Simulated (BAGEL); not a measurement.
**GaBH4O (SMILES B[O][GaH2]) at HF/3-21G (density fitting with qzvpp-jkfit)**

Aim: the vertical ionisation energy of GaBH4O at HF/3-21G (density fitting with qzvpp-jkfit), from 2 runs. 

Program for the calculation: BAGEL 1.2.2.

2 further runs of the same task are left out: 2 that didn't finish.

## (1) The molecule

The species is GaBH4O (7 atoms), meant as a singlet with charge 0. SMILES: `B[O][GaH2]`. Geometry: a GFN2-xTB relaxation, a rough one for these elements and not checked as a minimum.

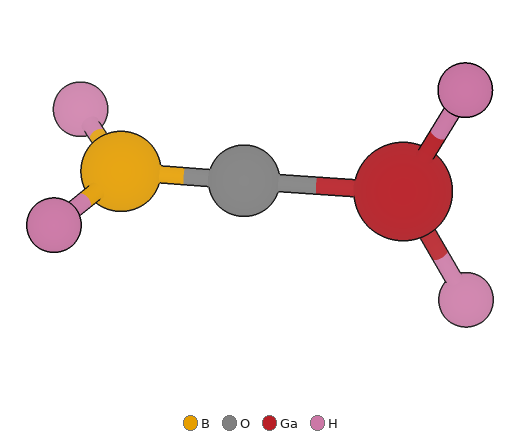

Viewed from a chosen angle; boron amber, oxygen grey, gallium red, hydrogen pink.

## (2) The energy at HF/3-21G (density fitting with qzvpp-jkfit)

job.json reads:

```json
{ "bagel": [

{
  "title": "molecule",
  "basis": "3-21g",
  "df_basis": "qzvpp-jkfit",
  "angstrom": true,
  "geometry": [
    { "atom": "B", "xyz": [      -1.175600,       0.053230,      -0.972240 ] },
    { "atom": "O", "xyz": [      -0.139280,       0.022360,      -0.131330 ] },
    { "atom": "Ga", "xyz": [       1.181600,      -0.043570,       0.969890 ] },
    { "atom": "H", "xyz": [      -1.932940,      -0.849740,      -0.994720 ] },
    { "atom": "H", "xyz": [      -1.322890,       0.981270,      -1.684200 ] },
    { "atom": "H", "xyz": [       0.933020,       0.583150,       2.359830 ] },
    { "atom": "H", "xyz": [       2.456080,      -0.746700,       0.452770 ] }
  ]
},

{ "title": "hf" },

{ "title": "print", "file": "orbitals.molden", "orbitals": true }

]}
```

The run is started by

```
$ BAGEL_NUM_THREADS=1 BAGEL job.json > job.out
```

The log of the run:

```text
* using 1 threads per process

  ===============================================================
  ===============================================================

  *** Geometry ***

  { "atom" : "B", "xyz" : [     -2.221562,      0.100590,     -1.837267 ] },
  { "atom" : "O", "xyz" : [     -0.263201,      0.042254,     -0.248178 ] },
  { "atom" : "Ga", "xyz" : [      2.232900,     -0.082335,      1.832826 ] },
  { "atom" : "H", "xyz" : [     -3.652727,     -1.605776,     -1.879748 ] },
  { "atom" : "H", "xyz" : [     -2.499900,      1.854332,     -3.182677 ] },
  { "atom" : "H", "xyz" : [      1.763152,      1.101994,      4.459432 ] },
  { "atom" : "H", "xyz" : [      4.641319,     -1.411058,      0.855611 ] },

  Number of auxiliary basis functions:      490

  Since a DF basis is specified, we compute 2- and 3-index integrals:
    o Being stored without compression. Storage requirement is 0.009 GB

  Number of basis functions:       48
  Number of electrons      :       48

    * METHOD: MOLECULE                             0.29

  *** RHF ***

  === Nuclear Repulsion ===
   162.5475989074

      * DIIS with orbital gradients will be used.

  === RHF iteration (3-21g) ===
      0      -2015.08680662          0.02822788           0.05
      1      -2015.15923083          0.02154300           0.05
      2      -2015.22037193          0.00153205           0.05
      3      -2015.22122865          0.00015171           0.05
      4      -2015.22123754          0.00001800           0.05
      5      -2015.22123770          0.00000467           0.05
      6      -2015.22123771          0.00000131           0.05
      7      -2015.22123771          0.00000036           0.05
      8      -2015.22123771          0.00000011           0.05
      9      -2015.22123771          0.00000005           0.05
     10      -2015.22123771          0.00000001           0.05
     11      -2015.22123771          0.00000000           0.05
    * SCF iteration converged.

    * Permanent dipole moment:
           (   -0.559656,     0.011257,    -0.456060) a.u.

    * METHOD: HF                                   0.82

    * METHOD: PRINT                                0.01

  ===============================================================
```

Wall time 1.3 s (1 thread of Arm Neoverse N1, shared host); peak memory 0.082 GiB.

## (3) The doublet cation

input.json reads:

```json
{ "bagel" : [

{
  "title" : "molecule",
  "basis" : "3-21g",
  "df_basis" : "qzvpp-jkfit",
  "angstrom" : true,
  "geometry" : [
    { "atom" : "B", "xyz" : [   -1.175600,    0.053230,   -0.972240 ] },
    { "atom" : "O", "xyz" : [   -0.139280,    0.022360,   -0.131330 ] },
    { "atom" : "Ga", "xyz" : [    1.181600,   -0.043570,    0.969890 ] },
    { "atom" : "H", "xyz" : [   -1.932940,   -0.849740,   -0.994720 ] },
    { "atom" : "H", "xyz" : [   -1.322890,    0.981270,   -1.684200 ] },
    { "atom" : "H", "xyz" : [    0.933020,    0.583150,    2.359830 ] },
    { "atom" : "H", "xyz" : [    2.456080,   -0.746700,    0.452770 ] }
  ]
},
{ "title" : "uhf", "charge" : 1, "nopen" : 1 },
{ "title" : "print", "file" : "orbitals.molden", "orbitals" : true }

]}
```

The run is started by

```
$ BAGEL_NUM_THREADS=1 BAGEL input.json > input.out
```

The log of the run:

```text
* using 1 threads per process

  ===============================================================
  ===============================================================

  *** Geometry ***

  { "atom" : "B", "xyz" : [     -2.221562,      0.100590,     -1.837267 ] },
  { "atom" : "O", "xyz" : [     -0.263201,      0.042254,     -0.248178 ] },
  { "atom" : "Ga", "xyz" : [      2.232900,     -0.082335,      1.832826 ] },
  { "atom" : "H", "xyz" : [     -3.652727,     -1.605776,     -1.879748 ] },
  { "atom" : "H", "xyz" : [     -2.499900,      1.854332,     -3.182677 ] },
  { "atom" : "H", "xyz" : [      1.763152,      1.101994,      4.459432 ] },
  { "atom" : "H", "xyz" : [      4.641319,     -1.411058,      0.855611 ] },

  Number of auxiliary basis functions:      490

  Since a DF basis is specified, we compute 2- and 3-index integrals:
    o Being stored without compression. Storage requirement is 0.009 GB

  Number of basis functions:       48
  Number of electrons      :       48

    * METHOD: MOLECULE                             0.30

  *** Open-shell HF ***

  === Nuclear Repulsion ===
   162.5475989074

      * DIIS with orbital gradients will be used.

  === UHF iteration (3-21g) ===
      0      -2014.65678996          0.05631500           0.11
      1      -2014.73301889          0.05126455           0.10
      2      -2014.77081976          0.03995991           0.10
      3      -2014.82590891          0.00131302           0.10
      4      -2014.82698257          0.00040506           0.10
      5      -2014.82728253          0.00018678           0.11
      6      -2014.82738686          0.00009238           0.10
      7      -2014.82740326          0.00007679           0.10
      8      -2014.82741083          0.00007279           0.10
      9      -2014.82741793          0.00006631           0.11
     10      -2014.82743293          0.00005914           0.11
     11      -2014.82746084          0.00006256           0.11
     12      -2014.82745891          0.00003336           0.11
     13      -2014.82746364          0.00001974           0.10
     14      -2014.82746355          0.00003056           0.11
     15      -2014.82746412          0.00000942           0.11
     16      -2014.82746422          0.00000820           0.11
     17      -2014.82746424          0.00000139           0.11
     18      -2014.82746425          0.00000033           0.11
     19      -2014.82746425          0.00000022           0.11
     20      -2014.82746425          0.00000012           0.11
     21      -2014.82746425          0.00000007           0.11
     22      -2014.82746425          0.00000005           0.11
     23      -2014.82746425          0.00000003           0.11
     24      -2014.82746425          0.00000002           0.11
     25      -2014.82746425          0.00000001           0.11
     26      -2014.82746425          0.00000000           0.11
    * SCF iteration converged.

    * S^2 (UHF) is 0.8322

    * Permanent dipole moment:
           (   -1.456272,     0.069058,    -1.211427) a.u.

    * METHOD: UHF                                  3.08

    * METHOD: PRINT                                0.01

  ===============================================================
```

Run time: 3.6 s. Hardware: 1 thread of Arm Neoverse N1, shared host; peak memory 0.082 GiB.

## (4) What came out

Level: HF/3-21G (density fitting with qzvpp-jkfit).

| quantity | value |
| --- | --- |
| singlet GaBH4O: total energy | -2015.22124 Eh |
| singlet GaBH4O: dipole moment | 1.84 D |
| singlet GaBH4O: HOMO energy | -11.08 eV |
| singlet GaBH4O: LUMO energy | 1.35 eV |
| singlet GaBH4O: HOMO–LUMO gap | 12.43 eV |
| doublet cation: total energy | -2014.82746 Eh |
| doublet cation: ⟨S²⟩ | 0.832 |
| vertical ionisation energy (to the doublet cation) | 10.715 eV |

In words: The vertical ionisation energy comes to 10.72 eV (247 kcal/mol). −ε(HOMO) before ionisation, 11.08 eV, is 0.37 eV above this ionisation energy.
